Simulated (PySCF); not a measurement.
The calculation's input:

```
{"job": {"kind": "uv", "xc": "PBE0", "basis": "def2-SVPD", "nstates": 6, "ntriplets": 2}, "charge": 0, "multiplicity": 1}
N      2.400389    -0.849972     0.805183
P      0.732484    -0.719698     1.082723
C     -0.007755    -1.265207    -0.549643
C     -1.434087    -0.733220    -0.691229
C     -1.434563     0.777460    -0.763824
O     -1.820431     1.379487    -1.733920
C     -0.889769     1.471437     0.463770
C      0.573395     1.092779     0.696145
H      2.815558    -1.682332     1.201101
H      2.698310    -0.734259    -0.158162
H      0.614738    -0.905218    -1.377311
H     -0.019197    -2.358404    -0.584502
H     -2.022024    -1.045401     0.175140
H     -1.900188    -1.129716    -1.596671
H     -0.986905     2.551496     0.330408
H     -1.482586     1.168543     1.330787
H      0.974972     1.655604     1.541845
H      1.178900     1.332939    -0.183497
```

Run with:

```sh
OMP_NUM_THREADS=1 python probes_run.py task.json out
```

Geometry: GFN2-xTB.

Theory: PySCF, PBE0/def2-SVPD, SCF density, gas phase.

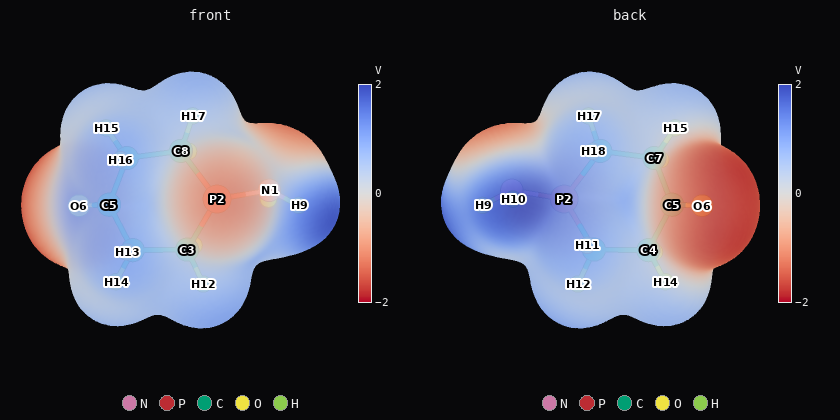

C$_{5}$H$_{10}$NOP (SMILES NP1CCC(=O)CC1). The electrostatic potential painted on the density surface at 0.002 e/bohr³, seen from the front and from behind; the colour scale runs from red (negative) to blue (positive).

> Describe the electrostatic potential map.

The most negative region (about −1.8 V) lies over O6, the most positive (about +1.8 V) over H9 and H10. O6 is a likely acceptor of a hydrogen bond.

> What dipole moment does the calculation give?

Its dipole moment is 2.79 D.

Timing: the TDDFT PBE0/def2-SVPD run behind this (18 atoms in its input) took 2.4 min on one thread (processor not recorded).
